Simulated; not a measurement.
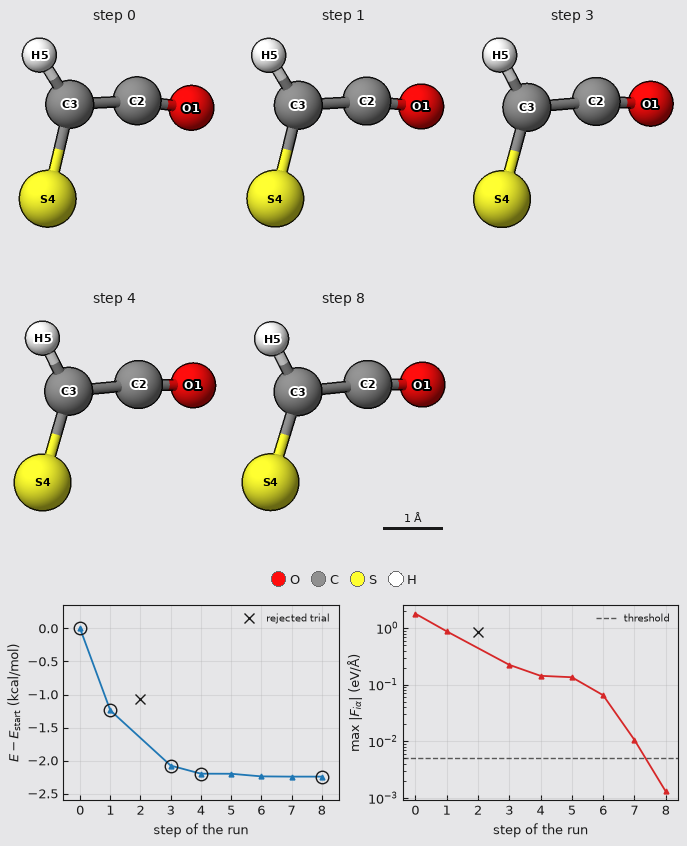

Frames of a relaxation of C$_{2}$HOS (charge +1), marked on the history of the run. Style: ball-and-stick. Shown at a tilt.

Theory: RKS PBE0-D4/def2-TZVP.

Input
```yaml
crystal:
  periodic: [false, false, false]
  atoms:
    - {symbol: O, position_ang: [-1.881060, -0.186110, 0.341300]}
    - {symbol: C, position_ang: [-0.809260, 0.095890, 0.150010]}
    - {symbol: C, position_ang: [0.533910, 0.235790, -0.093480]}
    - {symbol: S, position_ang: [1.070620, -1.312670, -0.221560]}
    - {symbol: H, position_ang: [1.085790, 1.167100, -0.176270]}
basis:
  gaussian: {orbitals: def2-TZVP}
total_charge: 1
hamiltonian: {xc: pbe0, dispersion: d4}
relax: {f_tol: 0.005, max_steps: 200}
```

Run as
```bash
dft run in.yaml --threads 2 --pin off --events-out ev --progress --plain --max-ram 4352MiB
```

### What happens along the run?

After 7 accepted moves (8 points after the start) the energy has fallen by 2.24 kcal/mol. The largest force component goes from 1.8 to 0.0013 eV/Å. The line search rejected the trial step at point 2 of the run. The atom that moves furthest after the best rigid fit is S4 (0.13 Å). Largest moves by element: S 0.13 Å, O 0.11 Å, C 0.08 Å, H 0.07 Å. Among the contacts that change: C2–C3 1.372 → 1.419 Å, C3–S4 1.644 → 1.606 Å, O1–C2 1.125 → 1.117 Å, C3–H5 1.086 → 1.091 Å. Among the angles between lasting bonds that change: C2–C3–H5 126.8° → 119.2°, C2–C3–S4 103.7° → 110.8°, O1–C2–C3 171.3° → 174.9°. The run took 21 s on 2 threads of Arm Neoverse V1 (shared host). From step 0 to 1: S4 moves most (0.03 Å), energy −1.24 kcal/mol. From step 1 to 3: O and S atoms move most (0.05 Å), energy −0.84 kcal/mol. From step 3 to 4: S4 moves most (0.03 Å), energy −0.12 kcal/mol. From step 4 to 8: S4 moves most (0.02 Å), energy −0.04 kcal/mol.

| step | E − E(0), kcal/mol | largest force component, eV/Å | note |
| --- | --- | --- | --- |
| 0 | 0.00 | 1.7950 |  |
| 1 | -1.24 | 0.8762 |  |
| 2 | -1.07 | 0.8584 | rejected |
| 3 | -2.08 | 0.2244 |  |
| 4 | -2.20 | 0.1434 |  |
| 5 | -2.20 | 0.1354 |  |
| 6 | -2.24 | 0.0652 |  |
| 7 | -2.24 | 0.0106 |  |
| 8 | -2.24 | 0.0013 |  |
